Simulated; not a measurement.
# A vacancy of N at several sites of random wurtzite alloy of AlN and GaN (72 atoms)

At which site of random wurtzite alloy of AlN and GaN (72 atoms) does a vacancy of N cost least, and what about the site decides it?

Program: an electronic-structure code. Level of theory: Kohn-Sham DFT, PBE, PAW (set soft_2), plane waves. Results are calculated unless marked as measured.

### Step 1. Starting point

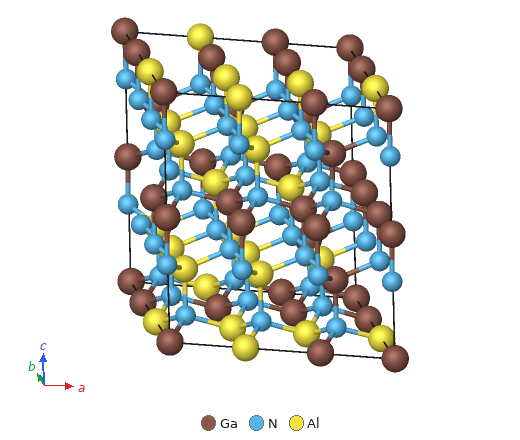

The starting structure, seen slightly off an axis (gallium brown, nitrogen blue, aluminium yellow). Bonds to atoms that aren't drawn are left out. Some periodic images of atoms are drawn too.

The cell holds 72 atoms: 18 Ga, 36 N and 18 Al. Cell: a = 9.451 Å, b = 9.452 Å, c = 10.167 Å, α = 90.0°, β = 90.0°, γ = 120.0°. It derives from AlN (wurtzite) and GaN, repeated 3×3×2. Wurtzite AlN, 3 x 3 x 2 conventional cells, 18 of 36 Al sites given to Ga at random (x = 0.500), lattice by Vegard's rule (a = 3.151 Å, c = 5.083 Å); not relaxed, displaced by a Gaussian of 0.02 Å.

Coordinates:

```xyz
72
Lattice="9.4515 0.0000 0.0000 -4.7257 8.1852 0.0000 0.0000 0.0000 10.1670" Properties=species:S:1:pos:R:3 pbc="T T T"
Ga    0.0067    0.0173    0.0108
N    -0.0149    1.8425    0.6163
Al   -0.0002    1.8184    2.5226
N     9.4134    0.0129    3.1425
Ga    0.0060    0.0132    5.0746
N    -0.0258    1.8372    5.7001
Al   -0.0129    1.8332    7.5972
N     0.0060    0.0386    8.2281
Al    7.8557    2.7534    0.0046
N    -1.6196    4.5205    0.6145
Al   -1.5935    4.5398    2.5265
N     7.8592    2.7385    3.1617
Ga   -1.5796    2.7646    5.0474
N    -1.5795    4.5409    5.7074
Al   -1.5998    4.5192    7.6244
N     7.8641    2.7418    8.2305
Ga    6.2738    5.4429   10.1400
N    -3.1470    7.2651    0.5951
Al   -3.1697    7.2793    2.5804
N     6.2805    5.4398    3.1475
Ga    6.2572    5.4343    5.1097
N    -3.1461    7.2741    5.7182
Ga   -3.1241    7.2858    7.6159
N    -3.1515    5.4868    8.2085
Al    3.1822    0.0086    0.0056
N     3.1736    1.8231    0.6065
Al    3.1488    1.8585    2.5232
N    -1.5948    8.1756    3.1727
Ga   -1.5630    8.1694    5.1043
N     3.1679    1.7954    5.6767
Al    3.1596    1.8172    7.6155
N     3.1355    0.0002    8.2586
Al    1.6109    2.7223   10.1609
N     1.5744    4.5695    0.6264
Al    1.5860    4.5209    2.5324
N     1.5690    2.7570    3.1842
Ga    1.5942    2.7470    5.1055
N     1.5946    4.6016    5.6924
Al    1.6151    4.5802    7.6444
N     1.5858    2.7479    8.2069
Ga   -0.0345    5.4547   10.1554
N    -0.0010    7.2752    0.6624
Al   -0.0135    7.2534    2.5425
N    -0.0142    5.4556    3.1490
Al   -0.0044    5.4478    5.0861
N    -0.0305    7.2704    5.7115
Ga    0.0066    7.2982    7.6132
N     0.0199    5.4817    8.2299
Ga    6.3202    0.0281    0.0183
N     6.3146    1.8430    0.5802
Ga    6.3150    1.8206    2.5249
N     1.5996    8.1700    3.1730
Ga    6.2943    0.0311    5.1102
N     6.2602    1.8485    5.7223
Ga    6.3529    1.8053    7.6609
N     6.3019    0.0287    8.2397
Al    4.7183    2.7259   10.1492
N     4.7160    4.5486    0.6361
Al    4.7080    4.5304    2.5330
N     4.7390    2.7224    3.1413
Ga    4.7137    2.7227    5.0512
N     4.7297    4.5689    5.7044
Al    4.7079    4.5418    7.6138
N     4.7162    2.7138    8.2526
Ga    3.1406    5.4554    0.0162
N     3.1535    7.3351    0.6101
Ga    3.1482    7.2558    2.5359
N     3.1694    5.4484    3.1520
Al    3.1786    5.4097    5.1126
N     3.1759    7.2692    5.6579
Ga    3.1413    7.2820    7.6124
N     3.1319    5.4488    8.2382
```

Limits known from the start: The Brillouin zone is sampled at Γ only, in a cell whose shortest periodic width is 8 Å.

### Step 2. Single point at the start

The forces at the start show how far the geometry lies from a minimum of this functional.

Contents of input.yaml:

```yaml
crystal:
  lattice:
    - [9.4515, 0.0, 0.0]
    - [-4.72575, 8.18524, 0.0]
    - [0.0, 0.0, 10.167]
  atoms:
    - { symbol: Ga, position: [0.00176, 0.00211, 0.00106] }
    - { symbol: "N", position: [0.11097, 0.2251, 0.06062] }
    - { symbol: Al, position: [0.11106, 0.22216, 0.24812] }
    - { symbol: "N", position: [0.99676, 0.00158, 0.30909] }
    - { symbol: Ga, position: [0.00144, 0.00161, 0.49912] }
    - { symbol: "N", position: [0.10949, 0.22445, 0.56065] }
    - { symbol: Al, position: [0.11061, 0.22396, 0.74724] }
    - { symbol: "N", position: [0.00299, 0.00472, 0.80929] }
    - { symbol: Al, position: [0.99935, 0.33638, 0.00045] }
    - { symbol: "N", position: [0.10478, 0.55228, 0.06044] }
    - { symbol: Al, position: [0.10872, 0.55463, 0.2485] }
    - { symbol: "N", position: [0.99881, 0.33457, 0.31098] }
    - { symbol: Ga, position: [0.00175, 0.33776, 0.49645] }
    - { symbol: "N", position: [0.11027, 0.55477, 0.56137] }
    - { symbol: Al, position: [0.1068, 0.55212, 0.74992] }
    - { symbol: "N", position: [0.99953, 0.33497, 0.80953] }
    - { symbol: Ga, position: [0.99627, 0.66497, 0.99734] }
    - { symbol: "N", position: [0.11083, 0.88759, 0.05853] }
    - { symbol: Al, position: [0.1093, 0.88932, 0.2538] }
    - { symbol: "N", position: [0.99679, 0.66459, 0.30958] }
    - { symbol: Ga, position: [0.99399, 0.66391, 0.50258] }
    - { symbol: "N", position: [0.11147, 0.88868, 0.56243] }
    - { symbol: Ga, position: [0.11451, 0.89011, 0.74908] }
    - { symbol: "N", position: [0.00173, 0.67033, 0.80737] }
    - { symbol: Al, position: [0.33721, 0.00105, 0.00055] }
    - { symbol: "N", position: [0.44714, 0.22273, 0.05965] }
    - { symbol: Al, position: [0.44668, 0.22706, 0.24818] }
    - { symbol: "N", position: [0.33067, 0.99882, 0.31206] }
    - { symbol: Ga, position: [0.33366, 0.99806, 0.50205] }
    - { symbol: "N", position: [0.44485, 0.21935, 0.55835] }
    - { symbol: Al, position: [0.4453, 0.22201, 0.74904] }
    - { symbol: "N", position: [0.33176, 2.0e-05, 0.81229] }
    - { symbol: Al, position: [0.33673, 0.33259, 0.9994] }
    - { symbol: "N", position: [0.44571, 0.55826, 0.06161] }
    - { symbol: Al, position: [0.44396, 0.55232, 0.24908] }
    - { symbol: "N", position: [0.33442, 0.33683, 0.31319] }
    - { symbol: Ga, position: [0.33647, 0.3356, 0.50216] }
    - { symbol: "N", position: [0.4498, 0.56218, 0.55989] }
    - { symbol: Al, position: [0.45067, 0.55957, 0.75188] }
    - { symbol: "N", position: [0.33564, 0.33571, 0.80721] }
    - { symbol: Ga, position: [0.32955, 0.66641, 0.99886] }
    - { symbol: "N", position: [0.4443, 0.88882, 0.06515] }
    - { symbol: Al, position: [0.44165, 0.88615, 0.25007] }
    - { symbol: "N", position: [0.33176, 0.66652, 0.30973] }
    - { symbol: Al, position: [0.33231, 0.66556, 0.50026] }
    - { symbol: "N", position: [0.44089, 0.88823, 0.56177] }
    - { symbol: Ga, position: [0.44651, 0.89163, 0.74881] }
    - { symbol: "N", position: [0.33696, 0.6697, 0.80947] }
    - { symbol: Ga, position: [0.67041, 0.00343, 0.0018] }
    - { symbol: "N", position: [0.78069, 0.22516, 0.05707] }
    - { symbol: Ga, position: [0.77936, 0.22243, 0.24834] }
    - { symbol: "N", position: [0.66831, 0.99814, 0.31209] }
    - { symbol: Ga, position: [0.66786, 0.0038, 0.50263] }
    - { symbol: "N", position: [0.77527, 0.22583, 0.56283] }
    - { symbol: Ga, position: [0.78244, 0.22056, 0.75351] }
    - { symbol: "N", position: [0.66852, 0.00351, 0.81044] }
    - { symbol: Al, position: [0.66573, 0.33303, 0.99825] }
    - { symbol: "N", position: [0.77682, 0.55571, 0.06257] }
    - { symbol: Al, position: [0.77486, 0.55348, 0.24914] }
    - { symbol: "N", position: [0.6677, 0.3326, 0.30897] }
    - { symbol: Ga, position: [0.66504, 0.33264, 0.49682] }
    - { symbol: "N", position: [0.77951, 0.55819, 0.56107] }
    - { symbol: Al, position: [0.77555, 0.55488, 0.74887] }
    - { symbol: "N", position: [0.66476, 0.33155, 0.8117] }
    - { symbol: Ga, position: [0.66553, 0.66649, 0.00159] }
    - { symbol: "N", position: [0.78172, 0.89614, 0.06001] }
    - { symbol: Ga, position: [0.77632, 0.88645, 0.24942] }
    - { symbol: "N", position: [0.66815, 0.66564, 0.31002] }
    - { symbol: Al, position: [0.66676, 0.66091, 0.50286] }
    - { symbol: "N", position: [0.78007, 0.88809, 0.5565] }
    - { symbol: Ga, position: [0.77718, 0.88965, 0.74874] }
    - { symbol: "N", position: [0.66421, 0.66569, 0.81029] }
kpoints:
  mp_grid: { grid: [1, 1, 1] }
hamiltonian:
  xc: pbe
scf:
  occupations: { method: fermi_dirac, width: 0.025 }
output:
  forces: true
```

Launch:

```
$ dft run input.yaml --threads 4 --pin off --max-ram 8192MiB --backend cpu --events-out ev --progress --plain --runs-dir out
```

Numbers of over 12 decimals in the logs are rounded to 6 here.

Output:

```text
[...]
Pseudopotentials: kind: paw
Pseudopotential: Ga, paw, valence charge 13, recommended cutoff 420 eV (normal), Ga.paw
Pseudopotential: N, paw, valence charge 5, recommended cutoff 420 eV (normal), N.paw
Pseudopotential: Al, paw, valence charge 3, recommended cutoff 420 eV (normal), Al.paw
[... 5 lines on functional and potentials left out ...]
Crystal: 72 atoms, lattice volume = 786.548 Å³
Basis set: ecut = 420 eV, 15357 PW (Γ), exchange–correlation on 128×128×144 points (8 copies of the dense FFT grid, shifted against one another)
Bands: 306, of which v1, the nominal top of the filled ones, is band 234 counted from 1 (233 counted from 0)
Symmetry: 1 space group operations
Space group: P1 (ITA 1), of the structure as read, at distance tolerance 9.2e-5 Å
k-points: 1
[... 7 lines on functional and potentials left out ...]
Initial density: superposition of atomic densities (neutral atoms: chi_scale 0, normalization atom), corrected by the library's trained network
Initial wavefunctions: pseudopotential atomic-orbital guess
[...]
SCF iter   1: F=—  HF=-91652.464266 eV  |F-HF|=—  |Δ(HF+E_count)|=         —  Δρ=4.89e-3  dr2=2.00e-1  ethr=1.77e-3  ⟨swp⟩=6.0  Hψ=1211  notcnv=0  defer=5
preconditioner: auto → Resta (q_TF=auto, 2.502 Å⁻¹)  ε∞=4.4  [insulator: Δε(μ)=2.924 eV  Ē_g=15.591 eV  σ=0.025 eV  W_gap=1.00  n_scr=212 (ndim 8)  ℏωp=28.6 eV  f_vac=0.000  D(μ)=0.00/eV (n_scr^D=0)  ε∞_Penn≈4.4]
SCF iter   2: F=—  HF=-91652.420744 eV  |F-HF|=—  |Δ(HF+E_count)|=   4.35e-2  Δρ=1.99e-3  dr2=2.23e-2  ethr=4.26e-5  ⟨swp⟩=2.0  Hψ=588  notcnv=0  defer=66
SCF iter   3: F=—  HF=-91652.421105 eV  |F-HF|=—  |Δ(HF+E_count)|=   3.61e-4  Δρ=9.28e-4  dr2=6.16e-3  ethr=4.76e-6  ⟨swp⟩=1.0  Hψ=240  notcnv=0  defer=31
automatic band count: iteration 3 solves 271 bands in place of 306: the levels show a gap, and the empty bands left out lie too high to hold charge; the band table lists the bands solved (type scf.n_extra_bands for more)
SCF iter   4: F=—  HF=-91652.421990 eV  |F-HF|=—  |Δ(HF+E_count)|=   8.86e-4  Δρ=2.17e-4  dr2=3.34e-4  ethr=1.32e-6  ⟨swp⟩=2.0  Hψ=348  notcnv=0  defer=31
SCF iter   5: F=—  HF=-91652.421931 eV  |F-HF|=—  |Δ(HF+E_count)|=   5.91e-5  Δρ=1.01e-4  dr2=6.10e-5  ethr=7.15e-8  ⟨swp⟩=2.0  Hψ=474  notcnv=0  defer=31
SCF iter   6: F=—  HF=-91652.420333 eV  |F-HF|=—  |Δ(HF+E_count)|=   1.60e-3  Δρ=3.49e-5  dr2=1.00e-5  ethr=1.30e-8  ⟨swp⟩=2.0  Hψ=505  notcnv=0  defer=31
SCF iter   7: F=—  HF=-91652.420336 eV  |F-HF|=—  |Δ(HF+E_count)|=   2.70e-6  Δρ=1.16e-5  dr2=9.56e-7  ethr=2.14e-9  ⟨swp⟩=2.0  Hψ=474  notcnv=0  defer=31
SCF iter   8: F=-91652.420336 eV  HF=-91652.420336 eV  |F-HF|=2.83e-8  |Δ(HF+E_count)|=   3.82e-7  Δρ=2.83e-6  dr2=6.74e-8  ethr=2.14e-11  ⟨swp⟩=2.0  Hψ=982  notcnv=0
SCF 1 converged in 8 iterations: F = -91652.420336 eV  dr2 = 6.74e-8
[...]
SCF converged after 8 iterations
Free energy (F): -91652.420336 eV
Harris-Foulkes:  -91652.420336 eV  (|F-HF|=2.83e-8)
Internal energy: -91652.420336 eV  (E = F + TS)
E sigma→0 (E₀):  -91652.420336 eV
Fermi energy:    10.079061 eV
--- Per-component energies (eV) ---
[...]
Σ components = -91652.420336   (vs F -91652.420336, Δ=0.00e0)
--- Forces (eV/Å), atoms counted from 1 ---
  atom   1  Ga     0.31608120     0.01199242    -0.47497585
  atom   2  N      0.44192637     1.13140294     0.15277639
  atom   3  Al    -0.15986358     0.16451034     0.46498445
  atom   4  N      1.46427162     0.54279207    -0.55342028
[...]
atom  72  N      0.74479632    -0.39497652    -0.43504523
  max |Σ_I F_I| component: 2.55e-4 eV/Å
```

Elapsed: 9.4 s, on 4 threads of Arm Neoverse V1, shared host; peak memory 1 GiB.

The r.m.s. force at the start is 0.59 eV/Å.

### Step 3. Relaxation

With the cell held, the atoms are moved downhill towards a nearby minimum.

Contents of input.yaml:

```yaml
crystal:
  lattice:
    - [9.4515, 0.0, 0.0]
    - [-4.72575, 8.18524, 0.0]
    - [0.0, 0.0, 10.167]
  atoms:
    [... the 72 atom lines of step 2 ...]
kpoints:
  mp_grid: { grid: [1, 1, 1] }
hamiltonian:
  xc: pbe
scf:
  occupations: { method: fermi_dirac, width: 0.025 }
output:
  forces: true
relax:
  f_tol: 0.05
  max_steps: 120
```

Output:

```text
[...]
Crystal: 72 atoms, lattice volume = 786.548 Å³
Basis set: ecut = 420 eV, 15357 PW (Γ), exchange–correlation on 128×128×144 points (8 copies of the dense FFT grid, shifted against one another)
Bands: 306, of which v1, the nominal top of the filled ones, is band 234 counted from 1 (233 counted from 0)
Symmetry: 1 space group operations
[...]
k-points: 1
[...]
SCF iter   1: F=—  HF=-91652.464266 eV  |F-HF|=—  |Δ(HF+E_count)|=         —  Δρ=4.89e-3  dr2=2.00e-1  ethr=1.77e-3  ⟨swp⟩=6.0  Hψ=1211  notcnv=0  defer=5
[...]
SCF iter   5: F=—  HF=-91652.420315 eV  |F-HF|=—  |Δ(HF+E_count)|=   4.22e-5  Δρ=1.01e-4  dr2=6.11e-5  ethr=7.15e-8  ⟨swp⟩=2.0  Hψ=474  notcnv=0  defer=66
SCF iter   6: F=-91652.420332 eV  HF=-91652.420333 eV  |F-HF|=1.06e-6  |Δ(HF+E_count)|=   1.79e-5  Δρ=3.41e-5  dr2=9.57e-6  ethr=1.30e-8  ⟨swp⟩=4.0  Hψ=782  notcnv=0
SCF 1 converged in 6 iterations: F = -91652.420332 eV  dr2 = 9.57e-6
[...]
relax step   1: F+E_penalty+E_count = -91652.42033183 eV  Δ(F+E_penalty+E_count) = +0.000e0 eV  max|allowed force component| = 1.735e0 eV/Å  Δτ_max = 0.0000 Å  (6 SCF iters, dr2 threshold 6.25e-5 eV, accepted)
[...]
relax step   2: F+E_penalty+E_count = -91653.69103479 eV  Δ(F+E_penalty+E_count) = -1.271e0 eV  max|allowed force component| = 7.838e-1 eV/Å  Δτ_max = 0.0661 Å  (6 SCF iters, dr2 threshold 1.00e-4 eV, accepted)
[...]
relax step   3: F+E_penalty+E_count = -91654.05798051 eV  Δ(F+E_penalty+E_count) = -3.669e-1 eV  max|allowed force component| = 4.380e-2 eV/Å  Δτ_max = 0.0444 Å  (6 SCF iters, dr2 threshold 3.84e-5 eV, accepted)
[...]
relax step   4: F+E_penalty+E_count = -91654.05798141 eV  Δ(F+E_penalty+E_count) = -9.078e-7 eV  max|allowed force component| = 4.378e-2 eV/Å  Δτ_max = 0.0000 Å  (4 SCF iters, accepted)
SCF converged after 4 iterations
Free energy (F): -91654.057981 eV
[...]
Internal energy: -91654.057981 eV  (E = F + TS)
E sigma→0 (E₀):  -91654.057981 eV
Fermi energy:    10.012324 eV
[...]
Σ components = -91654.057981   (vs F -91654.057981, Δ=0.00e0)
--- Forces (eV/Å), atoms counted from 1 ---
  atom   1  Ga     0.01872009     0.02273576     0.01294554
  atom   2  N     -0.01894301    -0.02553444    -0.00828890
  atom   3  Al     0.01389304     0.01595184    -0.00459480
  atom   4  N     -0.00157945    -0.00720099     0.00499805
[...]
atom  72  N      0.00648239     0.02555538     0.02099553
  max |Σ_I F_I| component: 1.31e-4 eV/Å
--- Relaxed structure (4 steps of the walk, 4 accepted, 0 SCFs on fresh bases) ---
  F+E_penalty+E_count = -91654.05798141 eV   max|allowed force component| = 4.378e-2 eV/Å
  atoms:
    - { symbol: Ga, position: [0.00257842, 0.0025615, 0.00021695] }
    - { symbol: N, position: [0.114784, 0.229078, 0.060977] }
    - { symbol: Al, position: [0.113566, 0.224552, 0.247899] }
    - { symbol: N, position: [1.006683, 0.0045732, 0.305050] }
[...]
- { symbol: N, position: [0.663215, 0.661231, 0.806426] }
```

It took 20 s on 4 threads; peak memory 1.1 GiB; 75 s of CPU time.

The relaxation converged after 4 steps, 1.64 eV below its start, with a largest force component of 0.044 eV/Å.

(Continued in part 2 of 3.)

[Logs are printed without paths, hosts, clocks, repeated set-up lines and the standing remarks that a program may print on its own settings, such as how far it seeks lower states.]

[Hosts, paths, dates, database ids (printed as entryN), source tags and the programs' standing remarks are cut or masked in the printed files.]
